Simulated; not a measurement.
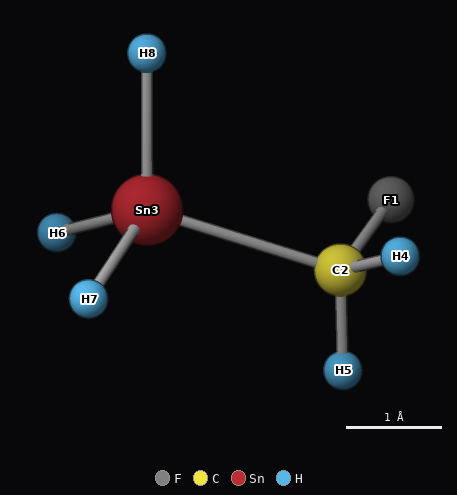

**Figure 1.** The structure as given in the input (ball-and-stick view, seen at a tilt; atoms are numbered from 1 in the order of the input). Sticks mark near contacts.

Single-point calculation of CH5FSn

System: CH5FSn, multiplicity 2, SMILES F[CH2][SnH3].
Method: UKS LC-wPBE/x2c-TZVPPall.

The geometry comes from this level: PBE0-D4/def2-TZVP.

Input:
```yaml
crystal:
  periodic: [false, false, false]
  atoms:
    - {symbol: F, position_ang: [-1.117657, 1.412358, -0.968606]}
    - {symbol: C, position_ang: [-0.521086, 0.161413, -0.998656]}
    - {symbol: Sn, position_ang: [0.511873, -0.215396, 0.871002]}
    - {symbol: H, position_ang: [0.178917, 0.133509, -1.837521]}
    - {symbol: H, position_ang: [-1.299224, -0.587542, -1.166144]}
    - {symbol: H, position_ang: [-0.608231, -0.164784, 2.155033]}
    - {symbol: H, position_ang: [1.229651, -1.764447, 0.790891]}
    - {symbol: H, position_ang: [1.717959, 0.967689, 1.098201]}
basis:
  gaussian: {orbitals: x2c-TZVPPall, nuclear_model: gaussian}
magnetization: {spin_polarized: true, initial_magnetization: 1}
hamiltonian: {xc: {name: LC-wPBE}}
```

Machine: 2 threads of Intel Xeon, 15 GiB of memory available, shared host.

Command:
```bash
dft run in.yaml --threads 2 --pin off --events-out ev --progress --plain --max-ram 4352MiB
```

Log:
```
Error: a molecule whose nuclei and cores have a total charge of 70 cannot have a net charge of 0 together with 1 unpaired electrons
```

Outcome:

| quantity | value |
| --- | --- |
| outcome | refused by the program |

Diagnosis:

The input was spoiled on purpose: the charge and multiplicity don't fit the number of electrons. The program refused the input: “a molecule whose nuclei and cores have a total charge of 70 cannot have a net charge of 0 together with 1 unpaired electrons”

Time and hardware: the run behind this (8 atoms in its input) lasted 0.05 s of wall time on 2 threads of Intel Xeon Platinum 8488C. The machine was shared, and the program was a development build.
